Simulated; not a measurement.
# Be2Rh3: a trial structure relaxed, part 3 of 4

Aim: relax a trial structure of Be2Rh3 and see where it ends.

DFT PBE, scalar-relativistic, plane waves, PAW. Earlier steps stand in the parts before.

**4. Spin check on a coarse mesh**

input.yaml

```yaml
crystal:
  lattice:
    - [5.5823626936, 0.0, 0.0]
    - [-2.7911813468, 4.8344679058, 0.0]
    - [0.0, 0.0, 3.0808490098]
  atoms:
    - { symbol: Be, position: [0.3333333333, 0.6666666667, 0.0] }
    - { symbol: Be, position: [0.6666666667, 0.3333333333, 0.0] }
    - { symbol: Rh, position: [0.5, 0.0, 0.5], spin: 1.0 }
    - { symbol: Rh, position: [0.0, 0.5, 0.5], spin: 1.0 }
    - { symbol: Rh, position: [0.5, 0.5, 0.5], spin: 1.0 }
basis:
  ecutwfc: 420
kpoints:
  mp_grid: { grid: [6, 6, 6] }
hamiltonian:
  xc: pbe
scf:
  occupations: { method: gaussian, width: 0.1 }
  lower_state_search: "off"
output:
  forces: true
  stress: true
  eigenvalues: true
  populations: true
magnetization:
  spin_polarized: true
```

Started as:

```console
> dft run input.yaml --threads 1 --pin off --max-ram 2560MiB --backend cpu --events-out ev --progress --plain --runs-dir out
```

Output, cut to the lines that bear on the results:

```text
[...]
SCF converged after 17 iterations
Magnetization: 1.2366 μB (28.1183 up, 26.8817 down)
Absolute magnetization: 1.3175 μB (∫|ρ↑−ρ↓|, with the PAW one-centre terms)
Spin contamination: 0.0124 ħ² per cell (⟨S²⟩ above its minimum at these occupations)
[...]
       -0.000000      -0.127395      -0.000000
       -0.000000      -0.000000       0.905900
  P = ⅓ Tr σ = 0.2170 GPa (2.170 kbar)
--- Band table (eV; the first three rows and the last of 56) ---
[...]
--- Löwdin populations: 5 sites ---
  site symbol       q [e]    m [muB]
     0     Be      0.9210     0.0044
     1     Be      0.9210     0.0044
     2     Rh     17.4273     0.4222
     3     Rh     17.4273     0.4222
     4     Rh     17.4273     0.4222
  spilling = 0.015928 (of n_electrons = 55.000000)
```

Run time: 18 s. Hardware: 1 thread of Intel Xeon Platinum 8375C at 2.90GHz (Ice Lake), shared host; peak memory 0.45 GiB.

Per atom:

| atom | moment in the atom's sphere (μB) | Löwdin electrons |
| --- | --- | --- |
| Be1 | -0.01 | 0.92 |
| Be2 | -0.01 | 0.92 |
| Rh3 | 0.35 | 17.43 |
| Rh4 | 0.35 | 17.43 |
| Rh5 | 0.35 | 17.43 |

The Löwdin counts miss 0.88 of the 55 electrons, which the atomic orbitals do not span, so they are no charges.

The same cell is solved with trial moments on Rh. The largest site moment that stays is 0.35 μB and the cell's total 1.24 μB. The workflow keeps spin only above 0.25 μB on a site, so spin is kept from here on.

**5. Full relaxation**

The end of the coarse run is made exact in the group found at a tolerance of 0.06 Å and reduced to its primitive cell.

input.yaml

```yaml
crystal:
  lattice:
    - [5.5823626936, 0.0, 0.0]
    - [-2.7911813468, 4.8344679058, 0.0]
    - [0.0, 0.0, 3.0808490098]
  atoms:
    - { symbol: Be, position: [0.3333333333, 0.6666666667, 0.0] }
    - { symbol: Be, position: [0.6666666667, 0.3333333333, 0.0] }
    - { symbol: Rh, position: [0.5, 0.0, 0.5], spin: 0.38 }
    - { symbol: Rh, position: [0.0, 0.5, 0.5], spin: 0.38 }
    - { symbol: Rh, position: [0.5, 0.5, 0.5], spin: 0.38 }
basis:
  ecutwfc: 420
kpoints:
  mp_grid: { grid: [12, 12, 12] }
hamiltonian:
  xc: pbe
scf:
  occupations: { method: gaussian, width: 0.1 }
output:
  forces: true
  stress: true
  eigenvalues: true
  populations: true
  write_density: true
  write_potential: true
  elf: true
  volumetric_format: npy
magnetization:
  spin_polarized: true
relax:
  adjacent_minimum: "off"
  f_tol: 0.01
  max_steps: 80
  cell: { stress_tol: 0.05 }
```

Started as:

```console
> dft run input.yaml --threads 1 --pin off --max-ram 2560MiB --backend cpu --events-out ev --progress --plain --runs-dir out
```

Output:

```text
Warning: RAYON_NUM_THREADS=1 ignored (pool sized by the plan → 1); use --threads N
[... 9 set-up lines as earlier in the session ...]
Crystal: 5 atoms, lattice volume = 83.145 Å³
Basis set: ecut = 420 eV, 1619 PW (Γ), exchange–correlation on 80×80×48 points (8 copies of the dense FFT grid, shifted against one another)
Bands: 34, of which v1, the nominal top of the filled ones, is band 28 counted from 1 (27 counted from 0)
[... 1 set-up line as earlier in the session ...]
Space group: P6/mmm (ITA 191), of the structure as read, at distance tolerance 4.4e-5 Å
Magnetic group: BNS 191.233 (UNI 1463), of the structure as read, at distance tolerance 4.4e-5 Å
k-points: 133 of 1728
[... 5 set-up lines as earlier in the session ...]
Initial density: superposition of atomic densities (chi_scale 0.1, normalization cell, long waves kept (reshape's long-wave potential 0.00 eV rms))
Starting moments: Σ|m| = 1.14 μB on 3 of 5 sites
[... 2 set-up lines as earlier in the session ...]
SCF iter   1: F=—  HF=-19396.107936 eV  |F-HF|=—  |Δ(HF+E_count)|=         —  Δρ=5.67e-2 (↑5.44e-2 ↓5.67e-2)  dr2=1.24e1  dr2_m=8.03e-2  M=1.110 μB ∫|m|=1.138 μB  β_m=0.30  ethr=3.10e-3  ⟨swp⟩=6.8  Hψ=38470  notcnv=0
Mixer restart at iter 1: flushing history
preconditioner: auto → Kerker (q_TF=auto, 2.547 Å⁻¹)  [metal: Δε(μ)=0.003 eV  Ē_g=5.608 eV  σ=0.100 eV  W_gap=0.02  n_scr=26 (ndim 8)  ℏωp=22.7 eV  f_vac=0.107  D(μ)=9.02/eV (n_scr^D=124)]
spin=Collinear: Kerker preconditioning applied to the charge; magnetization (m = ρ↑ − ρ↓) channel mixes plain (no charge-response kernel on spin).
SCF iter   2: F=—  HF=-19393.175458 eV  |F-HF|=—  |Δ(HF+E_count)|=    2.93e0  Δρ=3.21e-2 (↑2.98e-2 ↓3.21e-2)  dr2=3.93e0  dr2_m=4.16e-2  M=1.115 μB ∫|m|=1.151 μB  β_m=0.46  ethr=3.10e-3  ⟨swp⟩=2.0  Hψ=16706  notcnv=0  defer=295
SCF iter   3: F=—  HF=-19392.055524 eV  |F-HF|=—  |Δ(HF+E_count)|=    1.12e0  Δρ=1.04e-2 (↑1.04e-2 ↓9.61e-3)  dr2=3.79e-1  dr2_m=4.60e-3  M=1.115 μB ∫|m|=1.168 μB  β_m=0.73  ethr=3.10e-3  ⟨swp⟩=2.1  Hψ=14723  notcnv=0  defer=294
SCF iter   4: F=—  HF=-19392.124589 eV  |F-HF|=—  |Δ(HF+E_count)|=   6.91e-2  Δρ=2.74e-3 (↑2.74e-3 ↓2.66e-3)  dr2=6.55e-2  dr2_m=6.67e-5  M=1.088 μB ∫|m|=1.159 μB  β_m=0.87  ethr=6.89e-4  ⟨swp⟩=2.8  Hψ=18335  notcnv=0  defer=314
SCF iter   5: F=—  HF=-19392.107489 eV  |F-HF|=—  |Δ(HF+E_count)|=         —  Δρ=2.60e-3 (↑1.09e-3 ↓2.60e-3)  dr2=2.35e-2  dr2_m=1.47e-3  M=1.003 μB ∫|m|=1.081 μB  β_m=0.87  ethr=1.19e-4  ⟨swp⟩=2.1  Hψ=12940  notcnv=0  defer=314
Mixer restart at iter 5: flushing history
SCF iter   6: F=—  HF=-19392.105817 eV  |F-HF|=—  |Δ(HF+E_count)|=   1.67e-3  Δρ=1.45e-3 (↑1.45e-3 ↓1.34e-3)  dr2=1.06e-2  dr2_m=5.85e-4  M=0.967 μB ∫|m|=1.043 μB  β_m=0.93  ethr=4.27e-5  ⟨swp⟩=2.2  Hψ=11774  notcnv=0  defer=314
SCF iter   7: F=—  HF=-19392.107891 eV  |F-HF|=—  |Δ(HF+E_count)|=   2.07e-3  Δρ=1.17e-3 (↑5.54e-4 ↓1.17e-3)  dr2=5.21e-3  dr2_m=2.18e-4  M=0.928 μB ∫|m|=1.001 μB  β_m=0.70  ethr=1.93e-5  ⟨swp⟩=2.5  Hψ=14608  notcnv=0  defer=314
SCF iter   8: F=—  HF=-19392.109109 eV  |F-HF|=—  |Δ(HF+E_count)|=   1.22e-3  Δρ=4.48e-4 (↑2.60e-4 ↓4.48e-4)  dr2=7.24e-4  dr2_m=4.42e-5  M=0.885 μB ∫|m|=0.954 μB  β_m=0.98  ethr=9.47e-6  ⟨swp⟩=2.0  Hψ=11862  notcnv=0  defer=314
SCF iter   9: F=—  HF=-19392.110148 eV  |F-HF|=—  |Δ(HF+E_count)|=   1.04e-3  Δρ=1.02e-4 (↑6.36e-5 ↓1.02e-4)  dr2=1.78e-5  dr2_m=1.41e-6  M=0.853 μB ∫|m|=0.919 μB  β_m=0.99  ethr=1.32e-6  ⟨swp⟩=2.1  Hψ=13014  notcnv=0  defer=314
SCF iter  10: F=—  HF=-19392.110225 eV  |F-HF|=—  |Δ(HF+E_count)|=   7.65e-5  Δρ=2.72e-5 (↑2.72e-5 ↓2.72e-5)  dr2=1.80e-6  dr2_m=1.12e-7  M=0.850 μB ∫|m|=0.916 μB  β_m=1.00  ethr=3.23e-8  ⟨swp⟩=3.5  Hψ=19340  notcnv=0  defer=314
SCF iter  11: F=—  HF=-19392.110232 eV  |F-HF|=—  |Δ(HF+E_count)|=   7.61e-6  Δρ=2.52e-5 (↑1.12e-5 ↓2.52e-5)  dr2=2.39e-7  dr2_m=9.41e-8  M=0.849 μB ∫|m|=0.914 μB  β_m=0.92  ethr=3.28e-9  ⟨swp⟩=3.7  Hψ=19617  notcnv=0  defer=314
SCF iter  12: F=—  HF=-19392.110232 eV  |F-HF|=—  |Δ(HF+E_count)|=   2.07e-7  Δρ=1.17e-5 (↑7.28e-6 ↓1.17e-5)  dr2=7.25e-8  dr2_m=2.86e-8  M=0.849 μB ∫|m|=0.914 μB  β_m=0.96  ethr=4.34e-10  ⟨swp⟩=2.4  Hψ=15300  notcnv=0  defer=314
SCF iter  13: F=—  HF=-19392.110233 eV  |F-HF|=—  |Δ(HF+E_count)|=   4.73e-8  Δρ=3.06e-6 (↑2.29e-6 ↓3.06e-6)  dr2=5.16e-9  dr2_m=4.45e-9  M=0.848 μB ∫|m|=0.914 μB  β_m=0.98  ethr=1.32e-10  ⟨swp⟩=2.7  Hψ=16211  notcnv=0  defer=314
SCF iter  14: F=—  HF=-19392.110233 eV  |F-HF|=—  |Δ(HF+E_count)|=   4.14e-9  Δρ=2.77e-6 (↑1.37e-6 ↓2.77e-6)  dr2=4.19e-9  dr2_m=5.92e-10  M=0.848 μB ∫|m|=0.913 μB  β_m=0.99  ethr=9.39e-12  ⟨swp⟩=11.9  Hψ=60025  notcnv=0
SCF iter  15: F=-19392.110233 eV  HF=-19392.110233 eV  |F-HF|=8.00e-11  |Δ(HF+E_count)|=   4.35e-9  Δρ=4.25e-7 (↑2.26e-7 ↓4.25e-7)  dr2=3.18e-10  dr2_m=1.93e-11  M=0.848 μB ∫|m|=0.913 μB  ethr=7.62e-12  ⟨swp⟩=7.5  Hψ=48175  notcnv=0
SCF 1 converged in 15 iterations: F = -19392.110233 eV  dr2 = 3.18e-10
relax step   1: F+E_penalty+E_count = -19392.11023253 eV  Δ(F+E_penalty+E_count) = +0.000e0 eV  max|allowed force component| = 2.267e-17 eV/Å  Δτ_max = 0.0000 Å  P = +0.136 GPa  Ω = 83.145 Å³  (15 SCF iters, dr2 threshold 1.00e-7 eV, accepted)
[... 16 lines left out ...]
relax step   2: F+E_penalty+E_count = -19392.11057557 eV  Δ(F+E_penalty+E_count) = -3.430e-4 eV  max|allowed force component| = 3.099e-17 eV/Å  Δτ_max = 0.0000 Å  P = +0.089 GPa  Ω = 83.176 Å³  energy of the carried Pulay correction = -6.154e-6 eV  (8 SCF iters, dr2 threshold 3.79e-7 eV, accepted)
[... 13 lines left out ...]
relax step   3: F+E_penalty+E_count = -19392.11119530 eV  Δ(F+E_penalty+E_count) = -6.197e-4 eV  max|allowed force component| = 3.886e-17 eV/Å  Δτ_max = 0.0000 Å  P = +0.165 GPa  Ω = 83.106 Å³  energy of the carried Pulay correction = +4.752e-5 eV  (8 SCF iters, dr2 threshold 2.14e-7 eV, accepted)
[... 13 lines left out ...]
relax step   4: F+E_penalty+E_count = -19392.11084582 eV  Δ(F+E_penalty+E_count) = +3.495e-4 eV  max|allowed force component| = 3.562e-17 eV/Å  Δτ_max = 0.0000 Å  P = -0.331 GPa  Ω = 83.489 Å³  energy of the carried Pulay correction = -1.009e-4 eV  (9 SCF iters, dr2 threshold 7.42e-8 eV, rejected (line search))
[... 16 lines left out ...]
relax step   5: F+E_penalty+E_count = -19392.11121309 eV  Δ(F+E_penalty+E_count) = -1.779e-5 eV  max|allowed force component| = 7.864e-18 eV/Å  Δτ_max = 0.0000 Å  P = +0.001 GPa  Ω = 83.232 Å³  energy of the carried Pulay correction = -3.188e-6 eV  (12 SCF iters, accepted)
[... 13 lines left out ...]
relax step   6: F+E_penalty+E_count = -19392.11121342 eV  Δ(F+E_penalty+E_count) = -3.271e-7 eV  max|allowed force component| = 1.064e-17 eV/Å  Δτ_max = 0.0000 Å  P = +0.000 GPa  Ω = 83.232 Å³  stress off target by 2.04e-3 GPa  SCF on the basis re-selected at this cell (its energy is not comparable with the rows above)  (8 SCF iters)
basis re-selected at this cell: Δ(F+E_penalty+E_count) = -3.271e-7 eV, ΔP = -0.001 GPa vs the last step (what re-selecting the basis moved, of the pressure what is left beyond the Pulay correction that the steps carried, after the strain that the cell walked since its last selection, with what the two solves' SCF thresholds leave and, on support functions, any second-order correction that the steps lacked; it is no measure of the basis error at this ecutwfc). This SCF's stress stands 2.04e-3 GPa from its target on what of the cell is left free (relax.cell.stress_tol is 5.00e-2 GPa) and its largest allowed force component is 1.06e-17 eV/Å (relax.f_tol is 1.00e-2 eV/Å): within both
SCF converged after 8 iterations
Magnetization: 1.0299 μB (28.0149 up, 26.9851 down)
Absolute magnetization: 1.1069 μB (∫|ρ↑−ρ↓|, with the PAW one-centre terms)
Spin contamination: 0.0186 ħ² per cell (⟨S²⟩ above its minimum at these occupations)
Per-site moments (μB) at R_I (Å): [(-0.010939092894836378, 0.9218818041463144), (-0.010939092894836496, 0.9218818041463142), (0.2961510690510618, 0.9218818041463144), (0.2961510690510616, 0.9218818041463142), (0.2961510690510618, 0.9218818041463147)]
Free energy (F): -19392.111213 eV
Harris-Foulkes:  -19392.111213 eV  (|F-HF|=7.28e-12)
Internal energy: -19392.068717 eV  (E = F + TS)
E sigma→0 (E₀):  -19392.089965 eV
Entropy (-TS):   -0.042497 eV (-8.499 meV/atom)
Fermi energy:    10.185529 eV
--- Per-component energies (eV) ---
  E_band       = -795.200007
  E_kinetic    = 1760.808828
  E_local      = -8032.849028  (includes V_loc(G=0)·N_el)
  E_nonlocal   = 1081.487048
  E_hartree    = 3044.617975
  E_xc         = -701.357769
  E_vxc        = -871.767836  (∫ρ·V_xc dr)
  E_paw        = -10883.698860  (= ΣΔE_a)
  E_vpaw       = -822.117526  (= ΣTr[D̂ρ^β])
  E_aug_tail   = 0.002715  (compensation charges beyond the density's cutoff)
  E_ewald      = -5661.079626
  E_smearing   = -0.042497  (= −TS)
  E_closure    = 0.000000  (closes the sum)
  Σ components = -19392.111213   (vs F -19392.111213, Δ=0.00e0)
--- Forces (eV/Å), atoms counted from 1 ---
  atom   1  Be    -0.00000000     0.00000000    -0.00000000
  atom   2  Be     0.00000000    -0.00000000     0.00000000
  atom   3  Rh     0.00000000    -0.00000000     0.00000000
  atom   4  Rh     0.00000000    -0.00000000     0.00000000
  atom   5  Rh     0.00000000     0.00000000     0.00000000
  max |Σ_I F_I| component: 4.63e-18 eV/Å
--- Stress (GPa, compression-positive) ---
        0.001613       0.000000      -0.000000
        0.000000       0.001613       0.000000
       -0.000000       0.000000      -0.002035
  P = ⅓ Tr σ = 0.0004 GPa (0.004 kbar)
--- Band table (eV; the first three rows and the last of 266) ---
  k-point 0 ↑: bands = ["-67.6314", "-67.5930", "-67.5930", "-36.0418", "-35.7297", "-35.7297", "-35.4308", "-35.3864", "-35.3864", "-35.3526", "-35.3526", "-35.2445", "3.1779", "6.1413", "6.1833", "6.1833", "6.4261", "7.2647", "7.2647", "7.7601", "8.8313", "8.8313", "8.8947", "9.7415", "9.7415", "9.9670", "9.9670", "10.2243", "11.3558", "11.8109", "11.8109", "14.4769", "14.4769", "15.3423"]
[... 3 lines left out ...]
--- Relaxed structure (5 steps of the walk, 4 accepted, 1 SCFs on fresh bases) ---
  F+E_penalty+E_count = -19392.11121342 eV   max|allowed force component| = 1.064e-17 eV/Å   (the final SCF, on the basis selected at the relaxed cell)
  cell:  # Å, volume = 83.2321 Å³
    - [5.557386200538627, 1.576495713301579e-32, 1.0545894175894352e-32]
    - [-2.7786931002693134, 4.812837628307531, -4.1352093073834786e-33]
    - [5.831500189207056e-33, 7.250432483909697e-34, 3.111854556934691]
  atoms:
    - { symbol: Be, position: [0.33333333333333337, 0.6666666666666669, -1.6773904254757664e-35] }
    - { symbol: Be, position: [0.666666666666667, 0.33333333333333337, -1.74250809333363e-35] }
    - { symbol: Rh, position: [0.5000000000000001, -8.133484483524027e-36, 0.5000000000000001] }
    - { symbol: Rh, position: [-5.623240745113178e-34, 0.5000000000000001, 0.5000000000000001] }
    - { symbol: Rh, position: [0.5000000000000001, 0.5000000000000001, 0.5000000000000001] }
--- Löwdin populations: 5 sites ---
  site symbol       q [e]    m [muB]
     0     Be      0.9221     0.0042
     1     Be      0.9221     0.0042
     2     Rh     17.4240     0.3522
     3     Rh     17.4240     0.3522
     4     Rh     17.4240     0.3522
  spilling = 0.016069 (of n_electrons = 55.000000)
```

Run time: 6.5 min. Hardware: 1 thread of Intel Xeon Platinum 8375C at 2.90GHz (Ice Lake), shared host; peak memory 0.79 GiB.

Step by step:

| step | energy from step 1 (eV/cell) | largest force component (eV/Å) | pressure (GPa) | volume (Å³) |
| --- | --- | --- | --- | --- |
| 1 | 0.0000 | 0.0000 | 0.14 | 83.15 |
| 2 | -0.0003 | 0.0000 | 0.09 | 83.18 |
| 3 | -0.0010 | 0.0000 | 0.17 | 83.11 |
| 4 | -0.0006 | 0.0000 | -0.33 | 83.49 |
| 5 | -0.0010 | 0.0000 | 0.00 | 83.23 |
| 6 | -0.0010 | 0.0000 | 0.00 | 83.23 |

Step 1 is the start. Step 6 repeats the geometry before it on a plane-wave basis chosen anew for that cell, so its energy need not be comparable with the rows above. Step 4 was tried and not accepted.

|  | before | after | change |
| --- | --- | --- | --- |
| a (Å) | 5.582 | 5.557 | -0.4 % |
| b (Å) | 5.582 | 5.557 | -0.4 % |
| c (Å) | 3.081 | 3.112 | +1.0 % |
| volume (Å³/atom) | 16.63 | 16.65 | +0.1 % |
| shortest distance (Å) | 2.229 | 2.235 | +0.2 % |
| space group (0.01 Å) | P6/mmm | P6/mmm | same |

The run keeps the 24 symmetry operations of the start, so it could not have lowered the symmetry.

By site:

| atom | moment in the atom's sphere (μB) | Löwdin electrons |
| --- | --- | --- |
| Be1 | -0.01 | 0.92 |
| Be2 | -0.01 | 0.92 |
| Rh3 | 0.30 | 17.42 |
| Rh4 | 0.30 | 17.42 |
| Rh5 | 0.30 | 17.42 |

The Löwdin counts miss 0.88 of the 55 electrons, which the atomic orbitals do not span, so they are no charges.

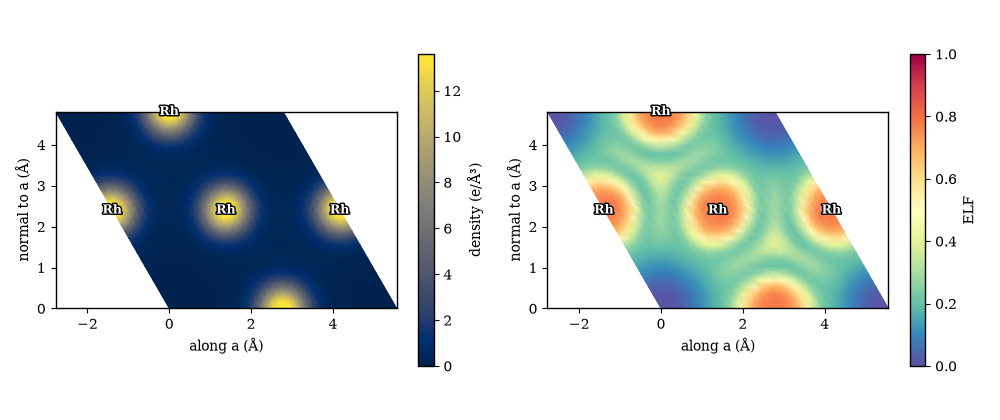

Density (left) and ELF (right) in a lattice plane of the grid's cell (edges 5.56 and 5.56 Å, at 0.500 of the third edge), which holds Rh. Only atoms in the plane are labelled; the density scale stops at 13.60 e/Å³. Both are smooth fields of the valence electrons: close to the nuclei they are not physical.

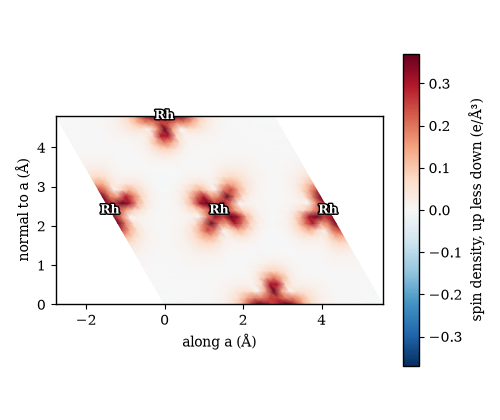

Spin density in a lattice plane of the grid's cell (edges 5.56 and 5.56 Å, at 0.500 of the third edge), which holds Rh.

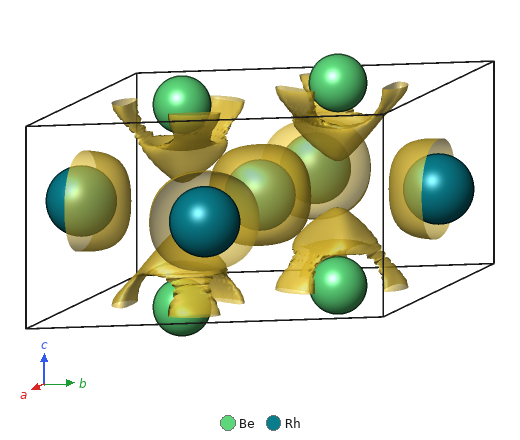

Surface of ELF = 0.46, drawn in one cell.

The highest ELF values outside the cores: 0.52 beside Be, off the lines to its neighbours, 0.8 Å from Be.

(Continued in part 4 of 4.)
